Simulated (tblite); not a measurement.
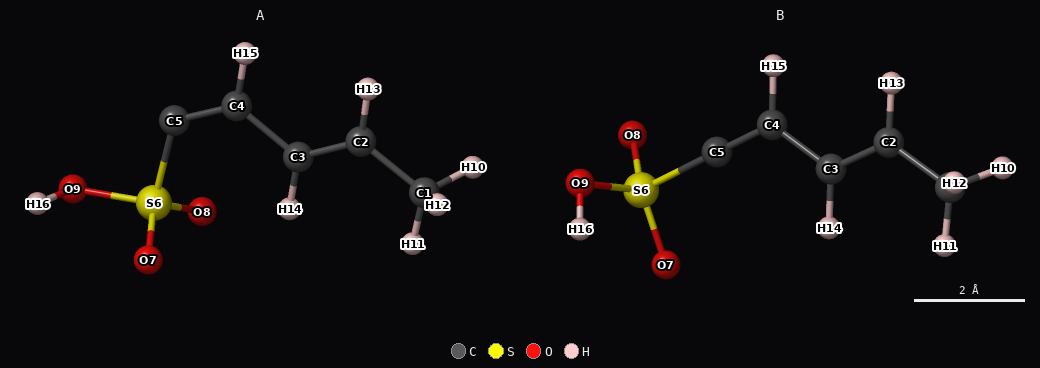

Two geometries of C5H7O3S (multiplicity 2), drawn at one scale. One is the start of a relaxation, the other its converged end. The picture is a ball-and-stick view, seen at a tilt.

Computed with GFN2-xTB geometry optimisation, gas phase in tblite. 

**Which geometry has the lower energy?**

Structure A is the relaxed one. Over 164 geometry steps the energy falls by 83.5 kJ/mol. O8 moves most after the best rigid fit: 2.20 Å. Largest moves by element: O 2.20 Å, H 1.20 Å, C 0.87 Å, S 0.86 Å. Some distances before and after: C3–C4 1.423 → 1.459 Å, C5–S6 1.784 → 1.750 Å, O9–H16 0.982 → 0.958 Å, C2–H13 1.106 → 1.083 Å. Among the angles between lasting bonds that change: C4–C5–S6 179.5° → 124.9°, C5–S6–O8 99.7° → 109.2°, O7–S6–O8 129.1° → 119.9°.

Run time: the GFN2-xTB geometry optimisation behind this (16 atoms in its input) took 1 s of wall time on one thread of Arm Neoverse V2, with a peak memory of 0.18 GiB. The host was shared with other jobs, which can slow a run.
